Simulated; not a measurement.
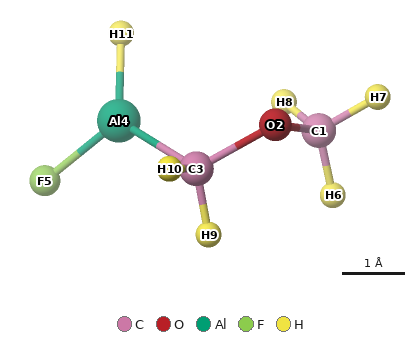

The input geometry (ball-and-stick view, seen at a tilt; atoms are numbered from 1 in the order of the input). Sticks mark near contacts.

## Molecular dynamics of C2H6AlFO (part 1 of 2)

System: C2H6AlFO.
Method: UKS PBE0-D4/STO-3G.

One setting was made poor on purpose. It belongs to a series of runs on one base structure; here: dynamics from the start. Figures and captions count atoms from 1; the log counts them from 0 in places.

**The input**
```yaml
crystal:
  periodic: [false, false, false]
  atoms:
    - { symbol: C, position_ang: [-0.602469, 0.303692, 1.440766] }
    - { symbol: O, position_ang: [0.559498, 0.910245, 0.819135] }
    - { symbol: C, position_ang: [0.436436, 0.69501, -0.634714] }
    - { symbol: Al, position_ang: [0.533601, -1.142848, -1.236133] }
    - { symbol: F, position_ang: [-0.024426, -1.44155, -2.733926] }
    - { symbol: H, position_ang: [-1.557138, 0.762913, 1.107322] }
    - { symbol: H, position_ang: [-0.508775, 0.450384, 2.530567] }
    - { symbol: H, position_ang: [-0.674039, -0.789424, 1.24502] }
    - { symbol: H, position_ang: [-0.4824, 1.195531, -1.007088] }
    - { symbol: H, position_ang: [1.275542, 1.274344, -1.06404] }
    - { symbol: H, position_ang: [1.109571, -2.275198, -0.446309] }
magnetization:
  spin_polarized: true
basis:
  gaussian: { orbitals: STO-3G }
hamiltonian:
  xc: pbe0
  dispersion: d4
md:
  timestep: 2.0
  n_steps: 40
  ensemble: nvt_nose_hoover
  temperature: 2000.0
  initial_velocities: maxwell_boltzmann
  seed: 184067
  nose_hoover: { tau: 20.0, chain_length: 1 }
```

Run on 1 thread of Arm Neoverse V1, 24 GiB of memory available, shared host.

Launched with:
```bash
dft run input.yaml --threads 1 --pin off --max-ram 2048MiB --backend cpu --events-out ev --progress --plain --runs-dir out
```

**Output**
```
Engine: dft, aarch64-unknown-linux-gnu
Functional definition: PBE0
  parameter a = 0.25
  parameter kappa = 0.804
  parameter beta = 0.06672455060314922
  exchange = (1 - a)*pbe_x(kappa = kappa, mu = beta*pi^2/3) + a*exact_x
  correlation = pbe_c(beta = beta)
510 factors; integrals over basis functions are off by at most 1.2e-5 eV
mean field evaluation 1: about -13348.6460 eV, gradient 1.7e1 eV
mean field evaluation 2: about -13346.8949 eV, gradient 2.6e1 eV
mean field evaluation 4: about -13350.8717 eV, gradient 1.0e0 eV
mean field evaluation 8: about -13350.8443 eV, gradient 2.3e-2 eV
mean field -13350.84434297 eV, -490.6344800767 hartree, gradient 1.3e-5 eV, S^2 0.000000; 0 other end points of the search recorded, 0 dependent functions left out
the calculation of the forces begins
reference -13350.84435951 eV, -490.6344806845 hartree; 24, 24 occupied and 11, 11 virtual orbitals, 510 factors
md step     0: t =     0.00 fs  T =  2000.0 K  F+E_penalty+E_count = -13351.00269572 eV  E_kin = 2.326680 eV  conserved = -13348.67601574 eV  (24 SCF iters)
these checks for a lower state are left out or cut short: starts, cluster_reference, orbital_swaps, neighbouring_geometries, increment
510 factors; integrals over basis functions are off by at most 1.6e-5 eV
mean field evaluation 16: about -13350.2691 eV, gradient 9.9e-2 eV
mean field -13350.23148489 eV, -490.6119579579 hartree, gradient 8.8e-6 eV, S^2 0.000000; 0 other end points of the search recorded, 0 dependent functions left out
[... from here on the field's lines of each further geometry are left out, up to the last ...]
md step     1: t =     2.00 fs  T =  1617.1 K  F+E_penalty+E_count = -13350.38942496 eV  E_kin = 1.881249 eV  conserved = -13348.50907755 eV  (27 SCF iters, 7 dispersion substeps)
md step     2: t =     4.00 fs  T =  1292.4 K  F+E_penalty+E_count = -13350.04517419 eV  E_kin = 1.503488 eV  conserved = -13348.54949735 eV  (27 SCF iters, 7 dispersion substeps)
md step     3: t =     6.00 fs  T =  1144.6 K  F+E_penalty+E_count = -13349.85080598 eV  E_kin = 1.331588 eV  conserved = -13348.54257472 eV  (26 SCF iters, 7 dispersion substeps)
md step     4: t =     8.00 fs  T =  1301.1 K  F+E_penalty+E_count = -13350.00080080 eV  E_kin = 1.513579 eV  conserved = -13348.53813812 eV  (27 SCF iters, 7 dispersion substeps)
md step     5: t =    10.00 fs  T =  1383.5 K  F+E_penalty+E_count = -13350.07042113 eV  E_kin = 1.609494 eV  conserved = -13348.55304285 eV  (26 SCF iters, 7 dispersion substeps)
md step     6: t =    12.00 fs  T =  1286.2 K  F+E_penalty+E_count = -13349.87184835 eV  E_kin = 1.496235 eV  conserved = -13348.51846967 eV  (26 SCF iters, 7 dispersion substeps)
md step     7: t =    14.00 fs  T =  1368.7 K  F+E_penalty+E_count = -13349.93606081 eV  E_kin = 1.592217 eV  conserved = -13348.54797242 eV  (26 SCF iters, 7 dispersion substeps)
md step     8: t =    16.00 fs  T =  1245.7 K  F+E_penalty+E_count = -13349.69809165 eV  E_kin = 1.449213 eV  conserved = -13348.52318640 eV  (26 SCF iters, 7 dispersion substeps)
md step     9: t =    18.00 fs  T =  1401.6 K  F+E_penalty+E_count = -13349.81252104 eV  E_kin = 1.630545 eV  conserved = -13348.53860153 eV  (27 SCF iters, 7 dispersion substeps)
md step    10: t =    20.00 fs  T =  1541.5 K  F+E_penalty+E_count = -13349.82253788 eV  E_kin = 1.793231 eV  conserved = -13348.48768961 eV  (27 SCF iters, 7 dispersion substeps)
md step    11: t =    22.00 fs  T =  1524.9 K  F+E_penalty+E_count = -13349.69192453 eV  E_kin = 1.773970 eV  conserved = -13348.49085964 eV  (26 SCF iters, 7 dispersion substeps)
md step    12: t =    24.00 fs  T =  1688.5 K  F+E_penalty+E_count = -13349.76088814 eV  E_kin = 1.964269 eV  conserved = -13348.49799900 eV  (26 SCF iters, 7 dispersion substeps)
md step    13: t =    26.00 fs  T =  1932.8 K  F+E_penalty+E_count = -13349.81354982 eV  E_kin = 2.248490 eV  conserved = -13348.41753976 eV  (27 SCF iters, 7 dispersion substeps)
md step    14: t =    28.00 fs  T =  2200.2 K  F+E_penalty+E_count = -13350.16879076 eV  E_kin = 2.559578 eV  conserved = -13348.63567686 eV  (26 SCF iters, 7 dispersion substeps)
md step    15: t =    30.00 fs  T =  1776.4 K  F+E_penalty+E_count = -13349.26397801 eV  E_kin = 2.066535 eV  conserved = -13348.38916843 eV  (25 SCF iters, 7 dispersion substeps)
md step    16: t =    32.00 fs  T =  1789.6 K  F+E_penalty+E_count = -13349.23084535 eV  E_kin = 2.081920 eV  conserved = -13348.49199963 eV  (27 SCF iters, 7 dispersion substeps)
md step    17: t =    34.00 fs  T =  1768.4 K  F+E_penalty+E_count = -13349.00179002 eV  E_kin = 2.057300 eV  conserved = -13348.44303176 eV  (27 SCF iters, 7 dispersion substeps)
md step    18: t =    36.00 fs  T =  2160.6 K  F+E_penalty+E_count = -13349.20312085 eV  E_kin = 2.513456 eV  conserved = -13348.36372791 eV  (25 SCF iters, 7 dispersion substeps)
md step    19: t =    38.00 fs  T =  2885.2 K  F+E_penalty+E_count = -13349.95783069 eV  E_kin = 3.356427 eV  conserved = -13348.49443979 eV  (26 SCF iters, 7 dispersion substeps)
md step    20: t =    40.00 fs  T =  3156.6 K  F+E_penalty+E_count = -13350.05481447 eV  E_kin = 3.672151 eV  conserved = -13348.50972707 eV  (26 SCF iters, 9 dispersion substeps)
md step    21: t =    42.00 fs  T =  2975.6 K  F+E_penalty+E_count = -13349.60498994 eV  E_kin = 3.461636 eV  conserved = -13348.46955668 eV  (25 SCF iters, 9 dispersion substeps)
md step    22: t =    44.00 fs  T =  2561.8 K  F+E_penalty+E_count = -13348.88430289 eV  E_kin = 2.980210 eV  conserved = -13348.37970894 eV  (27 SCF iters, 9 dispersion substeps)
md step    23: t =    46.00 fs  T =  2875.7 K  F+E_penalty+E_count = -13349.21377480 eV  E_kin = 3.345404 eV  conserved = -13348.46899607 eV  (27 SCF iters, 9 dispersion substeps)
md step    24: t =    48.00 fs  T =  3004.0 K  F+E_penalty+E_count = -13349.18766750 eV  E_kin = 3.494691 eV  conserved = -13348.39984558 eV  (27 SCF iters, 9 dispersion substeps)
md step    25: t =    50.00 fs  T =  3193.0 K  F+E_penalty+E_count = -13349.50383591 eV  E_kin = 3.714601 eV  conserved = -13348.57143867 eV  (27 SCF iters, 9 dispersion substeps)
md step    26: t =    52.00 fs  T =  2994.8 K  F+E_penalty+E_count = -13349.16074514 eV  E_kin = 3.483949 eV  conserved = -13348.49355150 eV  (29 SCF iters, 9 dispersion substeps)
md step    27: t =    54.00 fs  T =  2506.1 K  F+E_penalty+E_count = -13348.46729955 eV  E_kin = 2.915502 eV  conserved = -13348.36877024 eV  (28 SCF iters, 9 dispersion substeps)
md step    28: t =    56.00 fs  T =  2877.7 K  F+E_penalty+E_count = -13349.10130397 eV  E_kin = 3.347730 eV  conserved = -13348.55059320 eV  (26 SCF iters, 9 dispersion substeps)
md step    29: t =    58.00 fs  T =  2795.9 K  F+E_penalty+E_count = -13348.86309584 eV  E_kin = 3.252627 eV  conserved = -13348.35980328 eV  (28 SCF iters, 9 dispersion substeps)
md step    30: t =    60.00 fs  T =  2738.3 K  F+E_penalty+E_count = -13349.14043021 eV  E_kin = 3.185569 eV  conserved = -13348.63188073 eV  (26 SCF iters, 9 dispersion substeps)
md step    31: t =    62.00 fs  T =  2327.2 K  F+E_penalty+E_count = -13348.58988092 eV  E_kin = 2.707354 eV  conserved = -13348.47321051 eV  (28 SCF iters, 9 dispersion substeps)
md step    32: t =    64.00 fs  T =  2390.7 K  F+E_penalty+E_count = -13348.77822950 eV  E_kin = 2.781201 eV  conserved = -13348.49630992 eV  (27 SCF iters, 9 dispersion substeps)
md step    33: t =    66.00 fs  T =  2792.9 K  F+E_penalty+E_count = -13349.52386616 eV  E_kin = 3.249145 eV  conserved = -13348.66005434 eV  (27 SCF iters, 9 dispersion substeps)
md step    34: t =    68.00 fs  T =  2527.1 K  F+E_penalty+E_count = -13349.03185902 eV  E_kin = 2.939915 eV  conserved = -13348.33908993 eV  (27 SCF iters, 9 dispersion substeps)
md step    35: t =    70.00 fs  T =  2853.1 K  F+E_penalty+E_count = -13349.89564234 eV  E_kin = 3.319146 eV  conserved = -13348.66422490 eV  (26 SCF iters, 9 dispersion substeps)
md step    36: t =    72.00 fs  T =  2453.7 K  F+E_penalty+E_count = -13349.46032119 eV  E_kin = 2.854503 eV  conserved = -13348.51374982 eV  (27 SCF iters, 9 dispersion substeps)
md step    37: t =    74.00 fs  T =  2250.3 K  F+E_penalty+E_count = -13349.39229187 eV  E_kin = 2.617849 eV  conserved = -13348.50969066 eV  (26 SCF iters, 9 dispersion substeps)
md step    38: t =    76.00 fs  T =  2433.5 K  F+E_penalty+E_count = -13349.92371177 eV  E_kin = 2.831008 eV  conserved = -13348.64741806 eV  (28 SCF iters, 9 dispersion substeps)
md step    39: t =    78.00 fs  T =  2287.2 K  F+E_penalty+E_count = -13349.77402572 eV  E_kin = 2.660770 eV  conserved = -13348.47559474 eV  (27 SCF iters, 9 dispersion substeps)
the calculation of the forces begins
reference -13349.81685611 eV, -490.5967206313 hartree; 24, 24 occupied and 11, 11 virtual orbitals, 514 factors
514 factors; integrals over basis functions are off by at most 2.5e-5 eV
mean field -13349.81683883 eV, -490.5967199962 hartree, gradient 7.8e-6 eV, S^2 0.000000; 1 other end points of the search recorded, 0 dependent functions left out
the calculation of the forces begins
reference -13349.81685611 eV, -490.5967206313 hartree; 24, 24 occupied and 11, 11 virtual orbitals, 514 factors
md step    40: t =    80.00 fs  T =  2190.6 K  F+E_penalty+E_count = -13349.97893720 eV  E_kin = 2.548453 eV  conserved = -13348.60265845 eV  (27 SCF iters, 9 dispersion substeps)
```

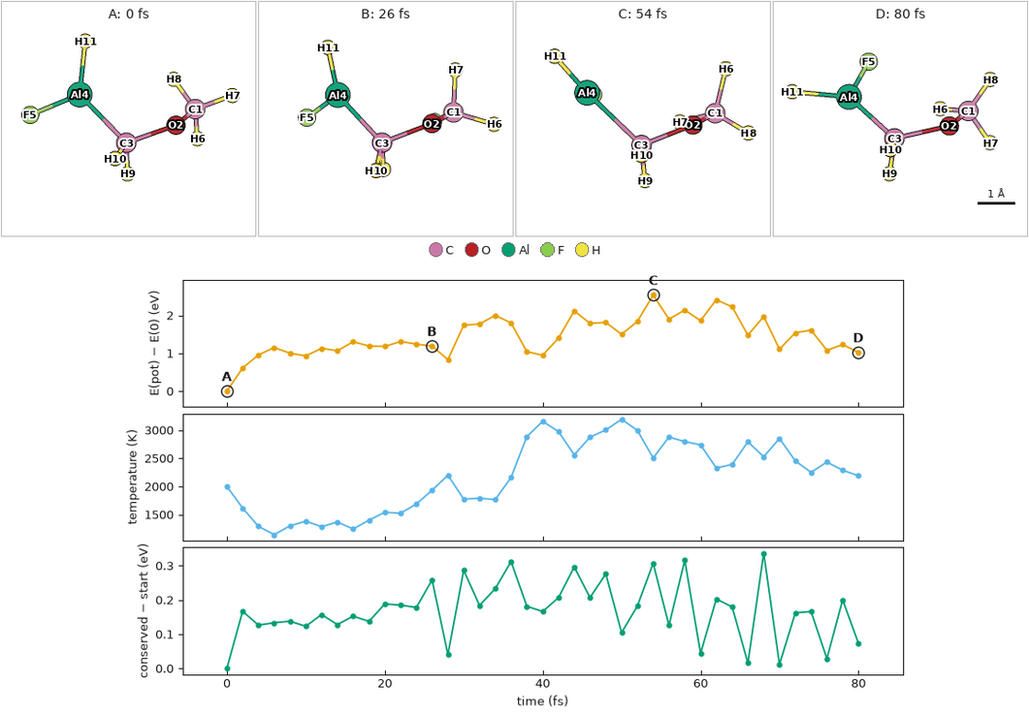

Frames of the molecular dynamics (ball-and-stick, seen at a tilt) above the curves, on which the letters mark them. The trajectory kept here has 41 frames over 80 fs. The temperature starts at 2000 K, ranges from 1145 to 3193 K and averages 2676 K over the second half. The potential energy ends 1.024 eV above its first value. The conserved quantity stays within 0.34 eV. After an unweighted best fit of the last frame on the first, the root-mean-square displacement is 1.22 Å, and H11 has moved furthest (2.48 Å).

The PBE0-D4/STO-3G dynamics run behind this (11 atoms in its input) took 2.2 min on one thread of Arm Neoverse V1. The machine was shared, so the time is rough. The program was a development build.
